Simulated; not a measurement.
# Run report: HfH₂Cl₃OF, nudged elastic band

- system: HfH₂Cl₃OF
- method: RKS PBE-D4/def2-SVP

One setting was made poor on purpose. It belongs to a series of runs on one base structure; here: band between the two ends.

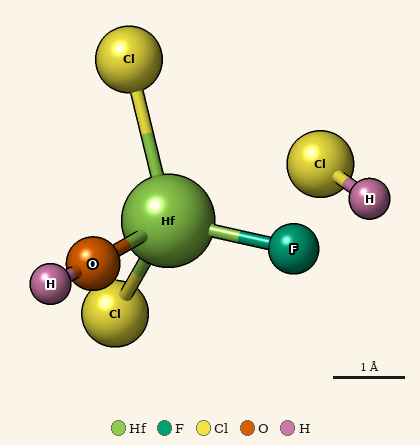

The input geometry (ball-and-stick view, seen at a tilt). Sticks mark near contacts. Bond lengths as drawn: Cl–H 1.31 Å, Cl–Hf 2.37 Å, F–Hf 1.94 Å, Hf–O 1.90 Å and H–O 0.97 Å.

Summary:

- outcome: converged
- highest image above the start: 0.191 eV
- highest image above the end: 0.146 eV
- hardware: 4 threads of Arm Neoverse V2, 24 GiB of memory available, shared host
- wall time: 3.9 min (CPU time 14 min)
- peak memory: 0.19 GiB

Remarks:

A deliberately poor setting: straight start. Whether the highest image is a saddle point, and of what order, was not checked.

The input:
```yaml
crystal:
  periodic: [false, false, false]
  atoms:
    - { symbol: Hf, position_ang: [-0.060587, -0.125259, -0.040387] }
    - { symbol: F, position_ang: [-0.137327, 0.035541, 1.894995] }
    - { symbol: Cl, position_ang: [2.030243, 0.377879, -1.036296] }
    - { symbol: O, position_ang: [-1.148345, 1.33249, -0.58102] }
    - { symbol: H, position_ang: [-1.688852, 2.052221, -0.930554] }
    - { symbol: Cl, position_ang: [-1.184826, -1.994262, -0.967373] }
    - { symbol: Cl, position_ang: [1.572952, -2.300061, 1.365309] }
    - { symbol: H, position_ang: [1.091043, -1.616948, 2.369826] }
basis:
  gaussian: { orbitals: def2-SVP }
hamiltonian:
  xc: pbe
  dispersion: d4
neb:
  order_check: false
  images: 5
  f_tol: 0.05
  max_iterations: 60
  initial_path: linear
  final_atoms:
    - { symbol: Hf, position_ang: [0.12515413, -0.53055362, -0.22432831] }
    - { symbol: F, position_ang: [0.97978376, 0.35778032, 1.83481546] }
    - { symbol: Cl, position_ang: [2.1583673, 0.24173084, -1.14151865] }
    - { symbol: O, position_ang: [-1.2009687, 0.82003514, -0.08020277] }
    - { symbol: H, position_ang: [-1.87645305, 1.50970329, -0.1222542] }
    - { symbol: Cl, position_ang: [-0.69807394, -1.86951338, -1.97280467] }
    - { symbol: Cl, position_ang: [0.13407285, -2.25957736, 1.51940392] }
    - { symbol: H, position_ang: [0.85241866, -0.50800423, 2.26138923] }
```

Launched with:
```bash
dft run input.yaml --threads 4 --pin off --max-ram 5120MiB --backend cpu --events-out ev --progress --plain --runs-dir out
```

What the program printed:
```
Engine: dft, aarch64-unknown-linux-gnu
Functional definition: PBE
  parameter kappa = 0.804
  parameter beta = 0.06672455060314922
  exchange = pbe_x(kappa = kappa, mu = beta*pi^2/3)
  correlation = pbe_c(beta = beta)
1306 factors; their error is unknown
mean field evaluation 1: about -43636.7810 eV, gradient 6.9e1 eV
mean field evaluation 2: about -43511.5416 eV, gradient 2.4e2 eV
mean field evaluation 4: about -43644.5676 eV, gradient 1.7e1 eV
mean field evaluation 8: about -43645.1952 eV, gradient 2.6e-1 eV
mean field evaluation 16: about -43645.0952 eV, gradient 1.1e-3 eV
mean field -43645.09521224 eV, -1603.9276653416 hartree, gradient 4.5e-5 eV, S^2 0.000000; 0 other end points of the search recorded, 0 dependent functions left out
the calculation of the forces begins
reference -43645.09529117 eV, -1603.9276682422 hartree; 41, 41 occupied and 83, 83 virtual orbitals, 1306 factors
1306 factors; their error is unknown
mean field evaluation 32: about -43645.0468 eV, gradient 1.2e-2 eV
mean field -43645.04675992 eV, -1603.9258847519 hartree, gradient 6.7e-5 eV, S^2 0.000000; 0 other end points of the search recorded, 0 dependent functions left out
[... from here on the field's lines of each further geometry are left out, up to the last ...]
NEB iter   1: max|band force component| = 1.694e0 eV/Å  barrier→ = 0.5735 eV  barrier← = 0.5284 eV  Δτ_max = 0.2000 Å  (205 SCF iters)
NEB iter   2: max|band force component| = 1.155e0 eV/Å  barrier→ = 0.2554 eV  barrier← = 0.2103 eV  Δτ_max = 0.0958 Å  (182 SCF iters)
NEB iter   3: max|band force component| = 3.159e-1 eV/Å  barrier→ = 0.2112 eV  barrier← = 0.1662 eV  CI = image 4  Δτ_max = 0.0744 Å  (155 SCF iters)
NEB iter   4: max|band force component| = 1.657e-1 eV/Å  barrier→ = 0.2165 eV  barrier← = 0.1715 eV  CI = image 4  Δτ_max = 0.1423 Å  (150 SCF iters)
NEB iter   5: max|band force component| = 3.986e-1 eV/Å  barrier→ = 0.2186 eV  barrier← = 0.1736 eV  CI = image 4  Δτ_max = 0.0729 Å  (162 SCF iters)
NEB iter   6: max|band force component| = 1.044e-1 eV/Å  barrier→ = 0.2183 eV  barrier← = 0.1732 eV  CI = image 4  Δτ_max = 0.0303 Å  (154 SCF iters)
NEB iter   7: max|band force component| = 7.020e-2 eV/Å  barrier→ = 0.2170 eV  barrier← = 0.1719 eV  CI = image 4  Δτ_max = 0.0351 Å  (154 SCF iters)
NEB iter   8: max|band force component| = 5.494e-2 eV/Å  barrier→ = 0.2160 eV  barrier← = 0.1709 eV  CI = image 4  Δτ_max = 0.0465 Å  (156 SCF iters)
NEB iter   9: max|band force component| = 6.394e-2 eV/Å  barrier→ = 0.2145 eV  barrier← = 0.1695 eV  CI = image 4  Δτ_max = 0.0234 Å  (154 SCF iters)
NEB iter  10: max|band force component| = 1.448e-1 eV/Å  barrier→ = 0.2131 eV  barrier← = 0.1681 eV  CI = image 4  Δτ_max = 0.0117 Å  (158 SCF iters)
NEB iter  11: max|band force component| = 3.327e-2 eV/Å  barrier→ = 0.2124 eV  barrier← = 0.1673 eV  CI = image 4  Δτ_max = 0.0234 Å  (159 SCF iters)
NEB iter  12: max|band force component| = 4.472e-2 eV/Å  barrier→ = 0.2108 eV  barrier← = 0.1658 eV  CI = image 4  Δτ_max = 0.0467 Å  (31 SCF iters)
NEB iter  13: max|band force component| = 1.539e-1 eV/Å  barrier→ = 0.2081 eV  barrier← = 0.1630 eV  CI = image 4  Δτ_max = 0.0893 Å  (30 SCF iters)
NEB iter  14: max|band force component| = 4.325e-2 eV/Å  barrier→ = 0.2051 eV  barrier← = 0.1601 eV  CI = image 4  Δτ_max = 0.0747 Å  (154 SCF iters)
NEB iter  15: max|band force component| = 2.027e-1 eV/Å  barrier→ = 0.2017 eV  barrier← = 0.1567 eV  CI = image 4  Δτ_max = 0.0935 Å  (31 SCF iters)
NEB iter  16: max|band force component| = 1.423e-1 eV/Å  barrier→ = 0.1998 eV  barrier← = 0.1547 eV  CI = image 4  Δτ_max = 0.0936 Å  (153 SCF iters)
NEB iter  17: max|band force component| = 2.363e-1 eV/Å  barrier→ = 0.1996 eV  barrier← = 0.1546 eV  CI = image 4  Δτ_max = 0.0472 Å  (158 SCF iters)
NEB iter  18: max|band force component| = 6.389e-2 eV/Å  barrier→ = 0.1960 eV  barrier← = 0.1510 eV  CI = image 4  Δτ_max = 0.0931 Å  (151 SCF iters)
NEB iter  19: max|band force component| = 1.203e-1 eV/Å  barrier→ = 0.1952 eV  barrier← = 0.1501 eV  CI = image 4  Δτ_max = 0.0469 Å  (153 SCF iters)
NEB iter  20: max|band force component| = 4.081e-2 eV/Å  barrier→ = 0.1941 eV  barrier← = 0.1491 eV  CI = image 4  Δτ_max = 0.0308 Å  (151 SCF iters)
NEB iter  21: max|band force component| = 8.070e-2 eV/Å  barrier→ = 0.1935 eV  barrier← = 0.1484 eV  CI = image 4  Δτ_max = 0.0760 Å  (32 SCF iters)
NEB iter  22: max|band force component| = 6.235e-2 eV/Å  barrier→ = 0.1929 eV  barrier← = 0.1479 eV  CI = image 4  Δτ_max = 0.0345 Å  (155 SCF iters)
NEB iter  23: max|band force component| = 4.154e-2 eV/Å  barrier→ = 0.1924 eV  barrier← = 0.1474 eV  CI = image 4  Δτ_max = 0.0301 Å  (155 SCF iters)
NEB iter  24: max|band force component| = 1.231e-1 eV/Å  barrier→ = 0.1918 eV  barrier← = 0.1467 eV  CI = image 4  Δτ_max = 0.0938 Å  (32 SCF iters)
NEB iter  25: max|band force component| = 1.918e-1 eV/Å  barrier→ = 0.1914 eV  barrier← = 0.1464 eV  CI = image 4  Δτ_max = 0.0467 Å  (161 SCF iters)
NEB iter  26: max|band force component| = 1.220e-1 eV/Å  barrier→ = 0.1915 eV  barrier← = 0.1464 eV  CI = image 4  Δτ_max = 0.0235 Å  (155 SCF iters)
NEB iter  27: max|band force component| = 4.720e-2 eV/Å  barrier→ = 0.1910 eV  barrier← = 0.1459 eV  CI = image 4  Δτ_max = 0.0106 Å  (368 SCF iters)
NEB iter  28: max|band force component| = 8.303e-2 eV/Å  barrier→ = 0.1910 eV  barrier← = 0.1459 eV  CI = image 4  Δτ_max = 0.0256 Å  (33 SCF iters)
NEB iter  29: max|band force component| = 6.981e-2 eV/Å  barrier→ = 0.1909 eV  barrier← = 0.1459 eV  CI = image 4  Δτ_max = 0.0471 Å  (162 SCF iters)
NEB iter  30: max|band force component| = 1.132e-1 eV/Å  barrier→ = 0.1909 eV  barrier← = 0.1459 eV  CI = image 4  Δτ_max = 0.0233 Å  (161 SCF iters)
the calculation of the forces begins
reference -43644.96071990 eV, -1603.9227228393 hartree; 41, 41 occupied and 83, 83 virtual orbitals, 1306 factors
1306 factors; their error is unknown
mean field evaluation 1248: about -43644.9007 eV, gradient 1.6e-2 eV
mean field -43644.90070479 eV, -1603.9205173249 hartree, gradient 1.2e-5 eV, S^2 0.000000; 1 other end points of the search recorded, 0 dependent functions left out
the calculation of the forces begins
reference -43644.90078536 eV, -1603.9205202856 hartree; 41, 41 occupied and 83, 83 virtual orbitals, 1306 factors
NEB iter  31: max|band force component| = 3.065e-2 eV/Å  barrier→ = 0.1909 eV  barrier← = 0.1459 eV  CI = image 4  Δτ_max = 0.0000 Å  (425 SCF iters)
```

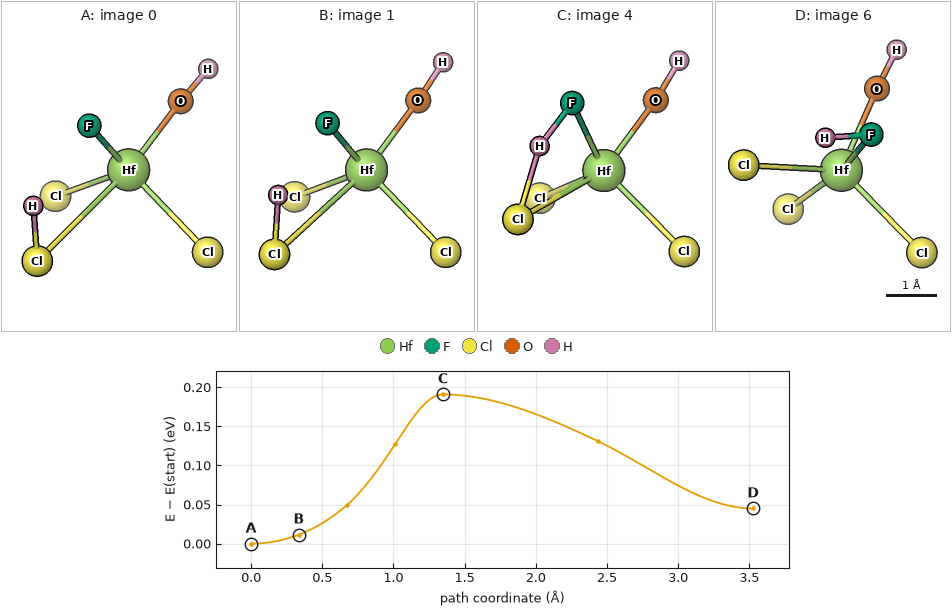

Images of the last band (counted from 0; ball-and-stick, seen at a tilt) above the energy along the path; the line is a cubic interpolation that uses the forces. The highest image is number 4, 0.191 eV above the start and 0.146 eV above the end (the climbing image); the end lies 0.045 eV above the start. The path is 3.53 Å long. The band converged in 31 iterations.

```
Total energy: -43645.14005460 eV, -1603.9293132681 hartree
Atom 0 at     0.148803    -0.346366    -0.127284 Å, force     0.001954    -0.000920    -0.001016 eV/Å
Atom 1 at    -0.130839    -0.148609     1.990951 Å, force     0.000683    -0.002256     0.002044 eV/Å
Atom 2 at     1.990148     0.606888    -1.234623 Å, force    -0.000112    -0.000197    -0.000413 eV/Å
Atom 3 at    -1.163148     1.015430    -0.318507 Å, force    -0.001338    -0.000844    -0.001827 eV/Å
Atom 4 at    -1.845432     1.699491    -0.280222 Å, force     0.000907     0.001105     0.001426 eV/Å
Atom 5 at    -0.793513    -2.078423    -1.408500 Å, force    -0.000105     0.000283     0.000350 eV/Å
Atom 6 at     1.609313    -1.987261     1.348242 Å, force     0.001694    -0.000506    -0.001583 eV/Å
Atom 7 at     0.658969    -0.999549     2.104443 Å, force    -0.003683     0.003334     0.001021 eV/Å
Dipole moment:    -0.406873     0.400533     0.294047 e Å
this run last wrote the band of iteration 31 to [file]; this run last wrote the band within `neb.f_tol` of iteration 27 to [file]
```

The last band as extended XYZ (Å, eV, eV/Å):
```
8
Properties=species:S:1:pos:R:3:forces:R:3 image=0 energy=-43645.33091
Hf   -0.0606   -0.1253   -0.0404    0.0037  -0.0048  -0.0022
F    -0.1373    0.0355    1.8950   -0.0012   0.0015   0.0043
Cl    2.0302    0.3779   -1.0363   -0.0010   0.0003   0.0003
O    -1.1483    1.3325   -0.5810    0.0028  -0.0036   0.0006
H    -1.6889    2.0522   -0.9306   -0.0045   0.0063  -0.0024
Cl   -1.1848   -1.9943   -0.9674   -0.0003   0.0004   0.0001
Cl    1.5730   -2.3001    1.3653   -0.0005   0.0009   0.0007
H     1.0910   -1.6169    2.3698    0.0009  -0.0011  -0.0015
8
Properties=species:S:1:pos:R:3:forces:R:3 image=1 energy=-43645.31921
Hf   -0.0199   -0.1716   -0.0772   -0.0278  -0.0025   0.0073
F    -0.1817   -0.0186    1.8666    0.0131   0.0108   0.0091
Cl    2.0668    0.4052   -1.0358    0.0045   0.0094   0.0204
O    -1.1386    1.2741   -0.5783   -0.0068   0.0109  -0.0157
H    -1.7185    2.0293   -0.7388   -0.0073   0.0073  -0.0367
Cl   -1.0663   -2.0423   -1.0827   -0.0105   0.0077   0.0104
Cl    1.5718   -2.2545    1.4349    0.0199  -0.0071  -0.0166
H     0.9608   -1.4600    2.2857    0.0148  -0.0366   0.0219
8
Properties=species:S:1:pos:R:3:forces:R:3 image=2 energy=-43645.28148
Hf    0.0325   -0.2162   -0.1007   -0.0323   0.0318  -0.0069
F    -0.2083   -0.0398    1.8549   -0.0051   0.0093  -0.0193
Cl    2.0905    0.4507   -1.0575    0.0014   0.0121   0.0454
O    -1.1312    1.2082   -0.5595   -0.0209   0.0290  -0.0257
H    -1.7608    1.9403   -0.5275   -0.0202   0.0309  -0.0633
Cl   -0.9407   -2.0624   -1.2148   -0.0168  -0.0025   0.0421
Cl    1.5551   -2.1805    1.4698    0.0296  -0.0275  -0.0034
H     0.8372   -1.3388    2.2099    0.0642  -0.0831   0.0311
8
Properties=species:S:1:pos:R:3:forces:R:3 image=3 energy=-43645.20401
Hf    0.0905   -0.2780   -0.1030   -0.0572   0.0600   0.0172
F    -0.1975   -0.0944    1.9008   -0.0278   0.0318  -0.0754
Cl    2.0590    0.5313   -1.1234    0.0034   0.0052   0.0599
O    -1.1450    1.1150   -0.4450   -0.0393   0.0506  -0.0632
H    -1.8026    1.8200   -0.3867   -0.0393   0.0498  -0.0529
Cl   -0.8313   -2.0642   -1.3428   -0.0092  -0.0053   0.0642
Cl    1.5602   -2.0810    1.4508    0.0313  -0.0358   0.0511
H     0.7410   -1.1872    2.1239    0.1382  -0.1564  -0.0008
8
Properties=species:S:1:pos:R:3:forces:R:3 image=4 energy=-43645.13997
Hf    0.1488   -0.3464   -0.1273    0.0020  -0.0009  -0.0010
F    -0.1308   -0.1486    1.9910    0.0007  -0.0023   0.0020
Cl    1.9901    0.6069   -1.2346   -0.0001  -0.0002  -0.0004
O    -1.1631    1.0154   -0.3185   -0.0013  -0.0008  -0.0018
H    -1.8454    1.6995   -0.2802    0.0009   0.0011   0.0014
Cl   -0.7935   -2.0784   -1.4085   -0.0001   0.0003   0.0003
Cl    1.6093   -1.9873    1.3482    0.0017  -0.0005  -0.0016
H     0.6590   -0.9995    2.1044   -0.0037   0.0033   0.0010
8
Properties=species:S:1:pos:R:3:forces:R:3 image=5 energy=-43645.19995
Hf    0.1624   -0.4565   -0.2173    0.0330  -0.0255  -0.0276
F     0.3337    0.2537    1.9745    0.0366   0.0407   0.0156
Cl    1.9664    0.6422   -1.2378   -0.0071   0.0128  -0.0014
O    -1.2965    0.7698   -0.1906   -0.0102  -0.0089   0.0209
H    -1.9883    1.4075    0.0327   -0.0052  -0.0211   0.0029
Cl   -0.6497   -2.0355   -1.7603    0.0072   0.0059  -0.0222
Cl    1.1686   -2.1943    1.2870   -0.0470  -0.0350  -0.0061
H     0.7778   -0.6252    2.1863   -0.0073   0.0310   0.0180
8
Properties=species:S:1:pos:R:3:forces:R:3 image=6 energy=-43645.28585
Hf    0.1420   -0.4885   -0.2414    0.0251  -0.0096   0.0179
F     0.9340    0.4693    1.8116    0.0008   0.0050  -0.0044
Cl    1.8950    0.7436   -1.2318   -0.0041   0.0007   0.0042
O    -1.4261    0.5373    0.0619   -0.0144   0.0077   0.0043
H    -2.2335    1.0667    0.1014    0.0020   0.0014  -0.0022
Cl   -0.5018   -1.8931   -2.0134   -0.0027  -0.0055  -0.0026
Cl    0.6411   -2.2518    1.3932   -0.0016   0.0081  -0.0064
H     1.0236   -0.4219    2.1931   -0.0053  -0.0079  -0.0108
```
